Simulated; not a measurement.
# MoS2/WS2 (heterobilayer): band gap by G0W0 on PBEsol, part 2 of 2

Wanted: the fundamental gap of MoS2/WS2 (heterobilayer) with a many-body correction, and what it costs.

PBEsol, then G0W0 on it, plane waves, PAW. Known limits of the many-body steps: not at the basis limit; coarse mesh for a sheet; no spin-orbit coupling.

So far. Step 2 (Bands along the symmetry lines): The gap is indirect, with the least direct gap 0.62 eV higher.

## 3. G0W0 on the 9×9×1 mesh

G0W0 replaces the xc potential by the self-energy, built once from these orbitals. Only a window of levels is corrected, while the sums run over the empty bands that the input names.

This step: G0W0 on PBEsol, plane waves, PAW.

File input.yaml:

```yaml
crystal:
  lattice:
    - [3.1162077438, 0.0, 0.0]
    - [-1.5581038719, 2.6987150696, 0.0]
    - [0.0, 0.0, 41.2]
  atoms:
    - { symbol: Mo, position: [0.3333333333, 0.6666666667, 0.428487749] }
    - { symbol: S, position: [0.6666666667, 0.3333333333, 0.4664047126] }
    - { symbol: S, position: [0.6666666667, 0.3333333333, 0.3905527484] }
    - { symbol: W, position: [0.6666666667, 0.3333333333, 0.5712390979] }
    - { symbol: S, position: [0.3333333333, 0.6666666667, 0.6094472516] }
    - { symbol: S, position: [0.3333333333, 0.6666666667, 0.5330444421] }
  periodic: [true, true, false]
kpoints:
  mp_grid: { grid: [9, 9, 1] }
hamiltonian:
  xc: pbesol
scf:
  occupations: { method: fixed }
  convergence: { dr2_threshold: 1.0e-10 }
gw:
  n_empty_bands: 671
  ecut_chi: 90.0
  qp_bands: [v2, c2]
  qp_kpoints: band_edges
  screening: { model: contour_deformation }
```

On the command line:

```console
dft run input.yaml --threads 3 --pin off --max-ram 92160MiB --backend cuda --events-out ev --progress --plain --runs-dir out --devices 1 --max-vram 13GiB  # rebuilt from the run's record
```

Numbers of over 12 decimals in the logs are rounded to 6 here.

The log of the run:

```text
GPUs: using 1 of 1 available (devices: 1).
[...]
GPU FFT provider: cuFFT
GPU libraries: cuBLAS 13.8.2, cuFFT 12.4.0, cuSOLVER 12.3.4
Crystal: 6 atoms, lattice volume = 346.482 Å³
Basis set: ecut = 420 eV, 6725 PW (Γ)
Bands: 32, of which v1, the nominal top of the filled ones, is band 26 counted from 1 (25 counted from 0)
Symmetry: 6 space group operations
[...]
k-points: 12 of 81 (time reversal used)
[...]
GPU buffer pool allocated for 165888 grid points (all kernels)
[...]
SCF iter   1: F=—  HF=-18699.178275 eV  |F-HF|=—  |Δ(HF+E_count)|=         —  Δρ=4.49e-3  dr2=1.41e-1  ethr=1.77e-3  ⟨swp⟩=7.0  Hψ=2303  notcnv=0  defer=44
[...]
SCF iter  15: F=-18699.173140 eV  HF=-18699.173140 eV  |F-HF|=1.35e-10  |Δ(HF+E_count)|=  2.55e-11  Δρ=1.60e-8  dr2=1.84e-12  ethr=1.00e-12  ⟨swp⟩=2.0  Hψ=1031  notcnv=0
SCF 1 converged in 15 iterations: F = -18699.173140 eV  dr2 = 1.84e-12
[...]
NSCF: frozen V_eff on 12 k-points, pencils in batches of 32, up to order 128
the band table was solved once the SCF had ended and its energy, with any forces and stress, was formed, with the checks that follow a solve (2253 applications of the Hamiltonian). They found nothing against the state; the energy, forces and stress were not computed again (output.eigenvalues in the input reference)
[...]
NSCF: frozen V_eff on 12 k-points
WARN: eigensolver did not converge (k=1): 2 band(s) unlocked after 6 eigensolves, warm-restarted (20 sweeps on the last) at ethr=1.43e-11 eV (storage-precision floor; scheduled 1.00e-12 eV) (lowest unlocked band 700, counted from 0; max residual 4.03e-5 eV among the unlocked bands, 4.03e-5 eV over every band; other slots of this pass that fall short are told together in one closing line; warning suppressed until the next SCF loop or pass starts)
G₀W₀ screening: q 1/12
[... further progress lines ...]
[...]
SCF converged after 15 iterations
Free energy (F): -18699.173140 eV
[...]
Internal energy: -18699.173140 eV  (E = F + TS)
E sigma→0 (E₀):  -18699.173140 eV
Fermi energy:    -5.240111 eV
[...]
--- Band table (eV; the first three rows and the last of 12) ---
  k-point 0: bands = [... 22 lower, -7.2436, -7.2436, -6.2364, -5.2401, -2.9894, -2.9894, -2.7684, -2.7684, ... 2 higher]
  k-point 1: bands = [... 22 lower, -7.2082, -6.8006, -6.2586, -5.5923, -3.1958, -3.1484, -2.9888, -2.9436, ... 2 higher]
  k-point 2: bands = [... 22 lower, -7.4689, -7.0088, -6.6021, -6.4977, -3.7645, -3.3773, -3.2901, -3.0055, ... 2 higher]
  k-point 11: bands = [... 22 lower, -8.0953, -8.0917, -5.9679, -5.7259, -4.0221, -3.6671, -3.2113, -2.2899, ... 2 higher]
--- G₀W₀: contour deformation, 7 samples at zero and on the imaginary axis and 2 off it, 81 q-points, 671 empty bands' worth ---
  eigenvalues of the whole cell's RPA ε∞ on this k-mesh (on a slab, of 1 + 4πα/V) = 1.2450, 4.9384, 4.9384; static W/v taken at q = 0 is 0.377504
  band pass: the eigensolver left bands unlocked in 1 slot; of largest residual, k=1: 1 band unlocked, the lowest band 701 (counted from 1), max residual 4.03e-5 eV over all its bands; `*` marks the rows of those k-points, and any row can be off: every row's sums read bands of every k-point
  gw.qp_kpoints: band_edges: 10 of 12 stored k-points solved, in 1 pass; an edge of the gap read off the rows below is read off those points alone
    valence top: of the k-points left out ik 8 came nearest to being solved in a further pass, in band 25 (counted from 1, as in the quasiparticle table): it holds the edge there only if its correction is more favourable than any solved in that band by at least 1.026 eV; those differ by 0.216 eV
    conduction bottom: of the k-points left out ik 4 came nearest to being solved in a further pass, in band 27 (counted from 1, as in the quasiparticle table): it holds the edge there only if its correction is more favourable than any solved in that band by at least 0.582 eV; those differ by 0.183 eV
    ik  band        ε_KS         Σx   Σc(E_QP)       V_xc       Z   E_QP_lin       E_QP  E_QP is
     0    25     -6.2364   -18.4695     1.0243   -17.3295  0.7368    -6.3524    -6.3521  root
     0    26     -5.2401   -19.2683     0.6438   -18.5421  0.7461    -5.3226    -5.3224  root
     0    27     -2.9894   -13.7259    -4.1079   -18.4695  0.7350    -2.3440    -2.3537  root
     0    28     -2.9894   -13.7259    -4.1079   -18.4695  0.7350    -2.3440    -2.3537  root
     1    25     -6.2586   -18.7491     1.0544   -17.5895  0.7364    -6.3640    -6.3638  root *
     1    26     -5.5923   -19.2409     0.8199   -18.3249  0.7448    -5.6886    -5.6884  root *
     1    27     -3.1958   -13.5714    -4.0803   -18.2714  0.7328    -2.5665    -2.5761  root *
     1    28     -3.1484   -13.8523    -4.0774   -18.5354  0.7363    -2.5337    -2.5428  root *
     2    25     -6.6021   -19.1900     1.2028   -17.9210  0.7317    -6.6683    -6.6682  root
     2    26     -6.4977   -19.1526     1.1685   -17.8665  0.7390    -6.6155    -6.6153  root
     2    27     -3.7645   -13.4194    -3.8341   -17.8096  0.7423    -3.2020    -3.2084  root
     2    28     -3.3773   -14.3878    -3.9456   -18.9422  0.7295    -2.7594    -2.7686  root
     3    25     -7.1188   -18.6319     1.4727   -16.9996  0.7317    -7.2790    -7.2784  root
     3    26     -6.8991   -19.0077     1.3723   -17.5382  0.7327    -6.9965    -6.9962  root
     3    27     -3.5709   -14.1294    -4.1424   -18.9036  0.7345    -2.9298    -2.9393  root
     3    28     -3.5531   -15.3957    -4.1713   -20.2769  0.7268    -2.8308    -2.8433  root
     5    25     -6.4327   -19.2486     1.1546   -18.0214  0.7328    -6.5054    -6.5053  root
     5    26     -6.2164   -19.2344     1.0809   -18.0376  0.7414    -6.3325    -6.3323  root
     5    27     -3.7673   -13.4074    -3.7192   -17.6641  0.7432    -3.2240    -3.2298  root
     5    28     -3.4142   -13.6492    -4.0690   -18.3608  0.7427    -2.7623    -2.7715  root
     6    25     -6.7811   -19.7137     1.3309   -18.3654  0.7257    -6.7985    -6.7985  root
     6    26     -6.6914   -19.5430     1.3110   -18.0892  0.7392    -6.8347    -6.8342  root
     6    27     -4.0708   -13.5585    -3.7032   -17.8268  0.7465    -3.4997    -3.5057  root
     6    28     -3.5216   -13.8761    -3.9360   -18.4028  0.7435    -2.9235    -2.9310  root
     7    25     -6.5966   -19.0563     1.3188   -17.6176  0.7375    -6.7168    -6.7165  root
     7    26     -6.5117   -19.2453     1.2638   -17.8530  0.7406    -6.6405    -6.6403  root
     7    27     -3.6935   -14.5907    -4.0382   -19.2807  0.7361    -3.0322    -3.0417  root
     7    28     -3.1802   -15.4414    -4.3900   -20.5209  0.7284    -2.4776    -2.4906  root
     9    25     -6.6188   -19.5905     1.1591   -18.4380  0.7292    -6.6122    -6.6122  root
     9    26     -6.5136   -19.3557     1.1718   -18.0478  0.7422    -6.6500    -6.6497  root
     9    27     -3.9447   -13.7534    -3.7344   -18.0572  0.7465    -3.3690    -3.3753  root
     9    28     -3.2996   -13.7735    -3.9533   -18.3025  0.7431    -2.7162    -2.7239  root
    10    25     -6.2749   -18.9377     0.7912   -18.1377  0.7377    -6.2838    -6.2838  root
    10    26     -6.0960   -19.0150     0.7638   -18.1747  0.7456    -6.1725    -6.1724  root
    10    27     -3.6958   -15.8273    -3.9835   -20.5114  0.7288    -2.9839    -2.9952  root
    10    28     -3.2125   -15.3174    -3.9783   -19.8826  0.7441    -2.6178    -2.6256  root
    11    25     -5.9679   -19.0153     0.4633   -18.6086  0.7381    -5.9113    -5.9113  root
    11    26     -5.7259   -18.9325     0.4492   -18.4207  0.7498    -5.7885    -5.7884  root
    11    27     -4.0221   -16.1724    -3.7836   -20.6762  0.7325    -3.2913    -3.3019  root
    11    28     -3.6671   -15.8619    -3.6991   -20.1497  0.7521    -3.0721    -3.0783  root
```

Run time: 3.4 min. Hardware: 1 × NVIDIA H100 80GB HBM3 (shared by 6 runs) with 3 threads of AMD EPYC 7R13 (Zen 3), shared host; peak memory 3.2 GiB.

This step gave:

```yaml
bands_summed: 697
plane_waves_in_the_screening_matrix: 717
q_points_in_the_mesh: 81
g0w0_gap_on_the_mesh: 1.817 eV
k_of_the_valence_top: 0, 0, 0
k_of_the_conduction_bottom: 0.1111, 0.2222, 0
starting_gap_on_the_mesh: 1.169 eV
z_at_the_valence_top: 0.7461
z_at_the_conduction_bottom: 0.7465
least_direct_g0w0_gap_on_the_computed_points: 2.486 eV
```

The gap on the mesh goes from 1.17 eV to 1.82 eV, a correction of +0.65 eV. Between the two edge states, bare exchange in place of the xc potential would open the gap by 4.99 eV, and correlation takes back 4.35 eV. The start differs from the 1.08 eV found before because this mesh misses an edge.

Limits: finite bands, cutoff and mesh; coarse mesh for a sheet; no spin-orbit coupling. v1 is the top filled band, c1 the lowest empty one. The levels before and after the correction (eV, zero at the valence-band top of each column):

```
           conduction bottom  valence top
Kohn-Sham               1.17         0.00
     G0W0               1.82         0.00
```

```
                        level  occupation  energy (eV)
Kohn-Sham                Γ v2           2       -0.996
Kohn-Sham                Γ v1           2        0.000
Kohn-Sham             Γ c1-c2           0        2.251
Kohn-Sham  (0.111 0.222 0) v2           2       -1.541
Kohn-Sham  (0.111 0.222 0) v1           2       -1.451
Kohn-Sham  (0.111 0.222 0) c1           0        1.169
Kohn-Sham  (0.111 0.222 0) c2           0        1.718
     G0W0                Γ v2           2       -1.030
     G0W0                Γ v1           2        0.000
     G0W0             Γ c1-c2           0        2.969
     G0W0  (0.111 0.222 0) v2           2       -1.476
     G0W0  (0.111 0.222 0) v1           2       -1.512
     G0W0  (0.111 0.222 0) c1           0        1.817
     G0W0  (0.111 0.222 0) c2           0        2.391
```

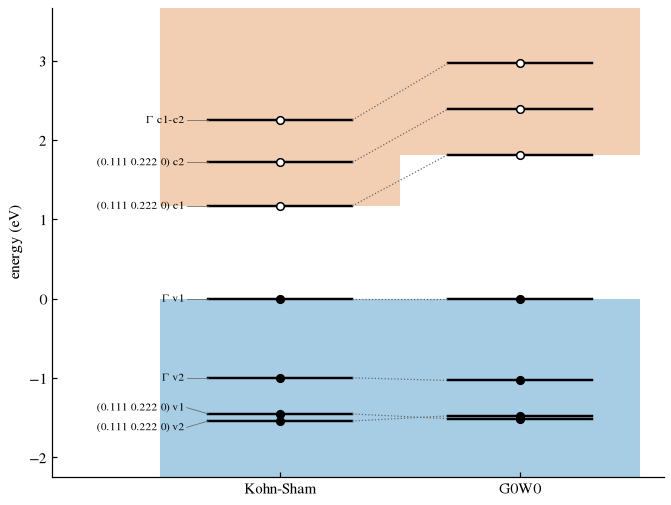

Levels before and after the correction. Shaded: valence and conduction bands. Filled marks are occupied levels, open marks empty ones.

The parts of the quasiparticle energy at the two band edges (eV; QP = start + Σx + Σc − Vxc):

```
 run               edge  start      Σx     Σc     Vxc     Z     QP
G0W0        valence top  -5.24  -19.27   0.64  -18.54  0.75  -5.32
G0W0  conduction bottom  -4.07  -13.56  -3.70  -17.83  0.75  -3.51
```

The mesh misses an edge: the PBEsol gap is 1.17 eV on it and 1.08 eV over path and its own mesh together. Taking the shift of +0.65 eV as rigid gives 1.73 eV for the zone.

## 4. What spin-orbit coupling does to the gap

Spin-orbit coupling can split or shift the edges; a non-collinear run measures by how much.

This step: DFT, PBEsol with spin-orbit coupling, plane waves, PAW.

input.yaml, the sections that differ from step 3:

```yaml
kpoints:
  mp_grid: { grid: [9, 9, 1] }
  band_path:
    path:
      - [0.0, 0.0, 0.0]
      - [0.5, 0.0, 0.0]
      - [0.3333333333, 0.3333333333, 0.0]
      - [0.1666666667, 0.1666666667, 0.0]
    npoints: 1
scf:
  occupations: { method: fermi_dirac, width: 0.02 }
  n_extra_bands: 12
magnetization:
  noncollinear: true
  spin_orbit: true
output:
  eigenvalues: true
# crystal, hamiltonian: as in step 3
# gw: removed
```

The log of the run:

```text
[...]
GPUs: using 1 of 1 available (devices: 1).
[...]
non-collinear run that drives no moment, with spin-orbit: no starting moment large enough to seed its density (crystal.atoms[].spin), no starting occupations that ask for one, no magnetisation constraint and no magnetic field, so the semilocal B_xc is pinned to zero
[...]
GPU FFT provider: cuFFT
GPU libraries: cuBLAS 13.8.2, cuFFT 12.4.0, cuSOLVER 12.3.4
Crystal: 6 atoms, lattice volume = 346.482 Å³
Basis set: ecut = 420 eV, 6725 PW (Γ)
Bands: 64, of which v1, the nominal top of the filled ones, is band 52 counted from 1 (51 counted from 0)
Symmetry: 6 space group operations + 6 with time reversal
[...]
k-points: 12 of 81 (time reversal used)
Projection manifold: j_resolved (fully-relativistic pseudo-atomic orbitals)
[...]
GPU buffer pool allocated for 165888 grid points (all kernels)
[...]
SCF iter   1: F=—  HF=-18726.223745 eV  |F-HF|=—  |Δ(HF+E_count)|=         —  Δρ=3.76e-2  dr2=6.73e0  dr2_m=0.00e0 (ungated)  ethr=3.10e-3  |M|=0.00e0 ∫|m|=0.00e0 μB  |m|>n=0.0e0 m-floor=0.0e0 τ_xc=0.0e0  β_m=0.30  ⟨swp⟩=12.2  Hψ=5912  notcnv=0
[...]
spin=Noncollinear: Resta preconditioning applied to the charge; magnetization (m_x, m_y, m_z) channels mix plain (no charge-response kernel on spin).
SCF iter   2: F=—  HF=-18724.826215 eV  |F-HF|=—  |Δ(HF+E_count)|=    1.40e0  Δρ=1.70e-2  dr2=1.25e0  dr2_m=0.00e0 (ungated)  ethr=3.10e-3  |M|=0.00e0 ∫|m|=0.00e0 μB  |m|>n=0.0e0 m-floor=0.0e0 τ_xc=0.0e0  β_m=0.34  ⟨swp⟩=4.1  Hψ=1817  notcnv=0  defer=68
[...]
SCF iter  13: F=-18724.446991 eV  HF=-18724.446992 eV  |F-HF|=6.81e-8  |Δ(HF+E_count)|=   9.23e-8  Δρ=2.45e-6  dr2=9.23e-8  dr2_m=0.00e0 (ungated)  ethr=1.92e-10  |M|=0.00e0 ∫|m|=0.00e0 μB  |m|>n=0.0e0 m-floor=0.0e0 τ_xc=0.0e0  ⟨swp⟩=16.2  Hψ=4216  notcnv=0
SCF 1 converged in 13 iterations: F = -18724.446991 eV  dr2 = 9.23e-8
[...]
concurrent solve slots: 2 of 3 are kept, ahead of what memory takes: no pass of the eigensolver takes more rounds on 2
[...]
SCF converged after 13 iterations
Magnetization: |M| = 0.0000 μB,  M = (+0.0000, +0.0000, +0.0000) μB
Absolute magnetization: 0.0000 μB (∫|m|)
  site 0: m = (+0.0000, +0.0000, +0.0000) μB, |m| = 0.0000 μB  (R = 0.98 Å)
  site 1: m = (+0.0000, +0.0000, +0.0000) μB, |m| = 0.0000 μB  (R = 0.98 Å)
  site 2: m = (+0.0000, +0.0000, +0.0000) μB, |m| = 0.0000 μB  (R = 0.98 Å)
  site 3: m = (+0.0000, +0.0000, +0.0000) μB, |m| = 0.0000 μB  (R = 0.99 Å)
  site 4: m = (+0.0000, +0.0000, +0.0000) μB, |m| = 0.0000 μB  (R = 0.99 Å)
  site 5: m = (+0.0000, +0.0000, +0.0000) μB, |m| = 0.0000 μB  (R = 0.99 Å)
Free energy (F): -18724.446991 eV
[...]
Internal energy: -18724.446991 eV  (E = F + TS)
E sigma→0 (E₀):  -18724.446991 eV
Fermi energy:    -4.681757 eV
[...]
--- Band table (eV; the first three rows and the last of 12) ---
  k-point 0: bands = [... 48 lower, -6.2140, -6.2140, -5.2277, -5.2277, -3.0297, -3.0297, -2.9540, -2.9540, ... 8 higher]
  k-point 1: bands = [... 48 lower, -6.2457, -6.2389, -5.5853, -5.5779, -3.2190, -3.1956, -3.1554, -3.1434, ... 8 higher]
  k-point 2: bands = [... 48 lower, -6.5948, -6.5913, -6.4824, -6.4779, -3.7847, -3.7616, -3.3934, -3.3765, ... 8 higher]
  k-point 11: bands = [... 48 lower, -6.0212, -5.9985, -5.8155, -5.5355, -4.0249, -4.0235, -3.7334, -3.6725, ... 8 higher]
```

Elapsed: 10 s, on 1 × NVIDIA H100 80GB HBM3 (shared by 6 runs) with 3 threads; peak memory 1.1 GiB; 16 s of CPU time.

Numbers from this step:

```yaml
gap: 1.038 eV
valence_top_at: Γ
conduction_bottom_at: k = (0.167, 0.167, 0.000)
least_direct_gap: 1.511 eV
cell_height: 41.2 Å
thickness_between_outer_atoms: 9.018 Å
ionisation_potential_top_face: 5.201 eV
electron_affinity_top_face: 4.163 eV
```

The gap stands −0.04 eV against PBEsol.

With spin-orbit coupling the PBEsol gap goes from 1.079 eV to 1.038 eV, a change of −0.041 eV, read at the same corners and edge points and on the mesh. Added to the G0W0 gap, 1.727 eV (1.817 eV on the mesh, less 0.090 eV for edges off it), it gives 1.686 eV.

## 5. What came out

```yaml
pbesol_gap: 1.08 eV, indirect
g0w0_gap_on_the_mesh: 1.82 eV, from k = Γ to k = (0.111, 0.222, 0.000)
g0w0_gap_over_the_zone_rigid_shift: 1.73 eV
with_the_spin_orbit_change: 1.69 eV
gw_settings: 9×9×1 mesh, 671 empty bands, screening to 90 eV
known_limits: not at the basis limit; coarse mesh for a sheet
```

What this shows: The correction moves the gap on the mesh from 1.17 eV to 1.82 eV (+0.65 eV): the valence edge shifts by −0.08 eV and the conduction edge by +0.57 eV on the run's own scale; in a sheet such absolute shifts are far from their band limit. Z is 0.75 and 0.75 at the edges, as usual for well-defined quasiparticles. The GW step took 3.4 min, about 16 times the 13 s of the PBEsol step. The run is at finite bands, cutoff and mesh; with a second rung (304 bands and 50 eV gave 1.76 eV, 697 bands and 90 eV 1.82 eV), a line in one over the bands estimates the limit at 1.86 eV on this mesh. The mesh in the plane is coarse for a sheet; gap and any exciton binding can still move on denser ones.

[Paths, hosts, dates, memory and timing lines, banners, echoed tables and standing remarks are left out of the program output.]

[Logs are printed without paths, hosts, clocks, repeated set-up lines and the standing remarks that a program may print on its own settings, such as how far it seeks lower states.]

[Runs of the session that timed out or met a known fault of the program may be left out.]

[Cells called generated may have been cut or substituted from an entry of the Crystallography Open Database or the Materials Project.]

[Hosts, paths, dates, database ids (printed as entryN), source tags and the programs' standing remarks are cut or masked in the printed files.]
